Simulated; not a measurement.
A series of calculations on SiNH7O

## 1. Relaxation

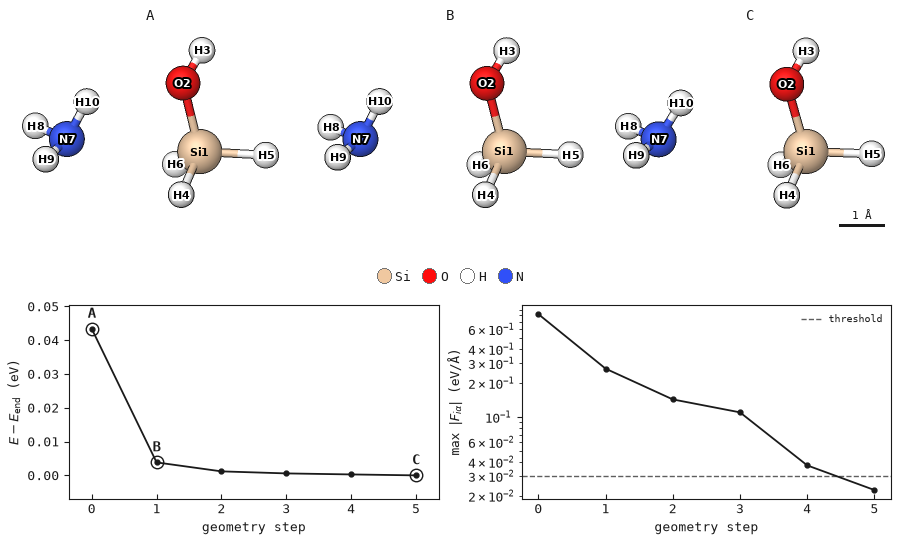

Frames of a relaxation of SiNH7O, marked on the history of the run. A ball-and-stick model, seen face on.

The run was meant to prepare an end point of a later path (reaction) calculation, from a guessed geometry; whether the relaxed structure still is that end point isn't judged here.

Theory: RHF/def2-SVP.

Input file:
```yaml
crystal:
  periodic: [false, false, false]
  atoms:
    - { symbol: Si, position_ang: [-0.220734, 0.262893, 0.00534] }
    - { symbol: O, position_ang: [-0.281445, 0.140484, 1.672318] }
    - { symbol: H, position_ang: [-1.114663, 0.259833, 2.10492] }
    - { symbol: H, position_ang: [1.175354, 0.478028, -0.404737] }
    - { symbol: H, position_ang: [-1.001765, 1.476205, -0.38388] }
    - { symbol: H, position_ang: [-0.859384, -0.883067, -0.667267] }
    - { symbol: "N", position_ang: [1.378203, -2.131937, 0.935378] }
    - { symbol: H, position_ang: [1.098309, -3.086846, 1.084303] }
    - { symbol: H, position_ang: [2.384133, -2.123975, 0.902174] }
    - { symbol: H, position_ang: [1.090992, -1.593119, 1.760749] }
basis:
  gaussian: { orbitals: def2-SVP }
hamiltonian:
  xc: hf
relax:
  f_tol: 0.03
  max_steps: 50
```

Run as
```bash
dft run input.yaml --threads 1 --pin off --max-ram 2048MiB --backend cpu --events-out ev --progress --plain --runs-dir out
```

What happens along the run?

The largest move after the best rigid fit is that of H9, 0.24 Å. By element the largest moves are H 0.24 Å, N 0.19 Å, Si 0.14 Å, O 0.09 Å. Among the contacts that change: N7–H10 1.027 → 1.006 Å, Si1–O2 1.673 → 1.662 Å, Si1–H5 1.495 → 1.487 Å. Over 5 geometry steps the energy falls by 0.043 eV. The largest force component goes from 0.82 to 0.023 eV/Å. The run took 9.5 s on 1 thread of Arm Neoverse V1, on a shared host, peak memory 0.13 GiB. From step 0 to 1: H9 moves most (0.19 Å), energy −0.040 eV. From step 1 to 5: H10 moves most (0.06 Å), energy −0.004 eV.

```tsv
step	E − E(0), eV	largest force component, eV/Å
0	0.0000	0.8207
1	-0.0396	0.2694
2	-0.0422	0.1437
3	-0.0428	0.1103
4	-0.0431	0.0373
5	-0.0434	0.0226
```

Limits of the set-up: the start holds two separate molecules, 2.2 Å apart at their closest, whose relative position is a soft coordinate and is computed without a dispersion correction; Hartree-Fock leaves out electron correlation.

## 2. Relaxation

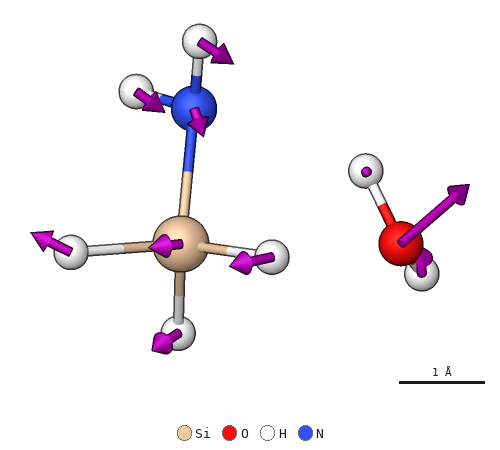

A relaxation of SiNH7O. The starting structure is drawn; purple arrows show the displacements, magnified 2 times. The two geometries are superimposed by the best rigid fit.

The picture is a ball-and-stick view, seen at a tilt.

The run was meant to prepare an end point of a later path (reaction) calculation, from a guessed geometry; whether the relaxed structure still is that end point isn't judged here.

Theory: RHF/def2-SVP.

Input file:
```yaml
crystal:
  periodic: [false, false, false]
  atoms:
    - { symbol: Si, position_ang: [0.402882, -0.375892, -0.345216] }
    - { symbol: O, position_ang: [-0.629657, -0.038269, 2.33603] }
    - { symbol: H, position_ang: [-1.409622, -0.411898, 2.72422] }
    - { symbol: H, position_ang: [0.890409, -0.430051, -1.754798] }
    - { symbol: H, position_ang: [0.661415, 0.987574, 0.143798] }
    - { symbol: H, position_ang: [-1.022455, -0.751344, -0.384569] }
    - { symbol: "N", position_ang: [1.285543, -1.550905, 0.677727] }
    - { symbol: H, position_ang: [1.165789, -2.518791, 0.43513] }
    - { symbol: H, position_ang: [2.26619, -1.371105, 0.802857] }
    - { symbol: H, position_ang: [0.038506, -0.74082, 2.374119] }
basis:
  gaussian: { orbitals: def2-SVP }
hamiltonian:
  xc: hf
relax:
  f_tol: 0.03
  max_steps: 50
```

Run as
```bash
dft run input.yaml --threads 1 --pin off --max-ram 2048MiB --backend cpu --events-out ev --progress --plain --runs-dir out
```

Which element moves most?

Answer. Oxygen: up to 0.62 Å, against 0.32 Å for hydrogen.

What happened in the run?

Answer. After 10 geometry steps the energy has fallen by 0.147 eV. Largest force component: 0.92 eV/Å at the start, 0.011 eV/Å at the end. The atom that moves furthest after the best rigid fit is O2 (0.62 Å). By element the largest moves are O 0.62 Å, H 0.32 Å, Si 0.23 Å, N 0.19 Å. Among the contacts that change: Si1–N7 1.791 → 1.744 Å, O2–H10 0.970 → 0.950 Å, Si1–H4 1.492 → 1.486 Å, Si1–H5 1.471 → 1.476 Å. Bond angles that change, for instance: H5–Si1–H6 114.5° → 111.3°, H4–Si1–N7 110.8° → 113.9°, Si1–N7–H8 115.8° → 118.2°.

Limits of the set-up: the start holds two separate molecules, 2.3 Å apart at their closest, whose relative position is a soft coordinate and is computed without a dispersion correction; Hartree-Fock leaves out electron correlation.

## 3. Path

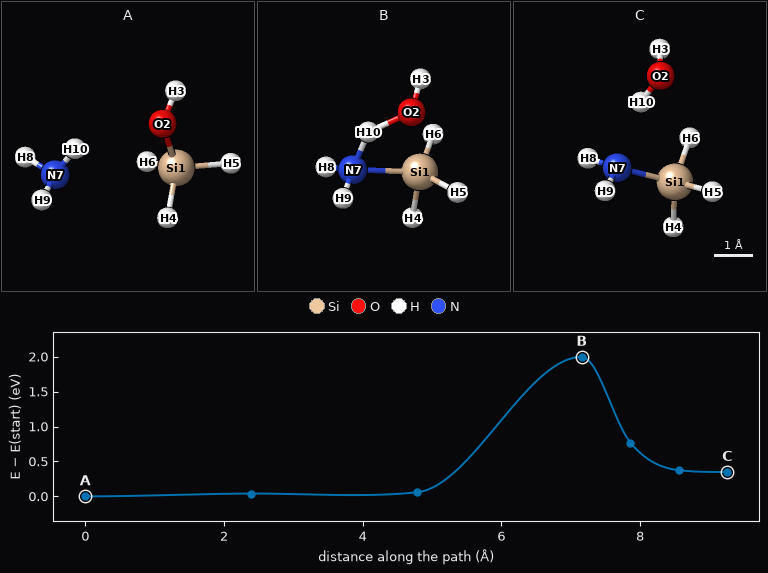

NEB run on SiNH$_{7}$O, made up at the start of SiH4O and NH$_{3}$. Images are numbered from 0 (start) to 6 (end). Frames A to C are images 0, 3, 6. Style: ball-and-stick. Shown at a tilt.

Level of theory: RHF/def2-SVP. Settings: 5 movable images; climbing image; force threshold 0.05 eV/Å; iteration limit 60; starting path through a guess of the saddle point.

> Read off the barrier and say what moves.

The highest point, image 3, lies 2.00 eV above the start and 1.65 eV above the end; the end is at +0.35 eV relative to the start. Breaking: N7–H10 (1.01 → 1.20 at the top → 2.17 Å), Si1–O2 (1.66 → 2.05 at the top → 3.64 Å). Forming: O2–H10 (2.43 → 1.26 at the top → 0.95 Å), Si1–N7 (3.35 → 1.89 at the top → 1.74 Å). The band converged in 44 iterations, with a climbing image at the top. At the top, the vibrational analysis gives one imaginary mode (1521i cm⁻¹), as a transition state must have.

Limits of the set-up: the start holds two separate molecules, 2.4 Å apart at their closest, whose relative position is a soft coordinate and is computed without a dispersion correction; Hartree-Fock leaves out electron correlation.

Cost: 4.2 min on 1 thread of Arm Neoverse V1, on a shared host, peak memory 0.14 GiB.
